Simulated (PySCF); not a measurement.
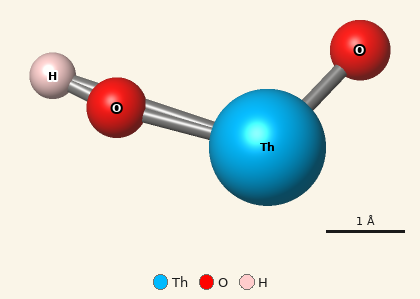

*The structure (ball-and-stick view, seen at a tilt). Sticks mark near contacts.*

Bond lengths as drawn: H–O 0.97 Å, H–Th 3.00 Å and O–Th 1.82 to 2.05 Å.

## ThHO$_{2}$ (charge +1): single-point calculation

The run: single-point calculation of ThHO$_{2}$, charge +1. Method and program: RKS PBE0, Th Stuttgart RSC 1997 with ECP60, O def2-SVP, H def2-SVP; non-relativistic Hamiltonian with a scalar-relativistic core potential; density fitting (PySCF 2.14.0).

It belongs to a series of runs on one base structure; here: finer grid at the relaxed geometry.

What the program printed
```
init E= -558.297316985828
  HOMO = -0.488799262988195  LUMO = -0.268176402834897  gap/eV = 6.00345
cycle= 1 E= -558.297316986326  delta_E= -4.98e-10  |g|= 4.24e-05  |ddm|= 0.00692
  HOMO = -0.48879415144058  LUMO = -0.26817560147083  gap/eV = 6.00334
cycle= 2 E= -558.297316985364  delta_E= 9.62e-10  |g|= 8.2e-05  |ddm|= 0.000116
  HOMO = -0.488797696973378  LUMO = -0.26817597205099  gap/eV = 6.00342
cycle= 3 E= -558.297316986652  delta_E= -1.29e-09  |g|= 5.82e-06  |ddm|= 6.24e-05
  HOMO = -0.488797375242456  LUMO = -0.268176168645489  gap/eV = 6.00341
cycle= 4 E= -558.297316986656  delta_E= -4.09e-12  |g|= 3.14e-06  |ddm|= 2.28e-05
  HOMO = -0.488798016686125  LUMO = -0.268175952871424  gap/eV = 6.00343
Extra cycle  E= -558.297316986645  delta_E= 1.1e-11  |g|= 7.96e-06  |ddm|= 7.5e-06
converged SCF energy = -558.297316986645
```

This output came from the following input.

Input
```python
mol = gto.M(atom='''
Th    -0.00187    -0.03004    -0.34556
O      1.35159     0.01663     0.87435
O     -1.85988     0.03202     0.52582
H     -2.62462     0.07062     1.11447''',
    basis={'Th': 'Stuttgart RSC 1997', 'O': 'def2-SVP', 'H': 'def2-SVP'},
    ecp={'Th': 'Stuttgart RSC 1997'},
    charge=1, spin=0)
mf = dft.RKS(mol, xc='PBE0')
mf.grids.atom_grid = (75, 302)  # f atoms: at least (60, 302), unpruned
mf = mf.density_fit()  # Th AutoAux, O def2-universal-JKFIT, H def2-universal-JKFIT
mf.conv_tol = 1e-09; mf.max_cycle = 55
mf.kernel(dm0)
```

The script is an equivalent of the set-up of the self-consistent field. The run itself was carried out by a driver, which started from the orbitals of the step before it where there was one and computed the further properties.

Launch command:
```bash
OMP_NUM_THREADS=2 python <driver script>
```

Key numbers

```json
{"quantity": "outcome", "value": "converged"}
{"quantity": "total energy", "value": "−558.297317 hartree"}
{"quantity": "HOMO", "value": "−13.30 eV"}
{"quantity": "LUMO", "value": "−7.30 eV"}
{"quantity": "largest force (length of the vector)", "value": "0.021 eV/Å"}
{"quantity": "hardware", "value": "2 threads of Arm Neoverse V1, 24 GiB of memory available, shared host"}
{"quantity": "wall time", "value": "15 s (CPU time 30 s)"}
{"quantity": "peak memory", "value": "1.1 GiB"}
```
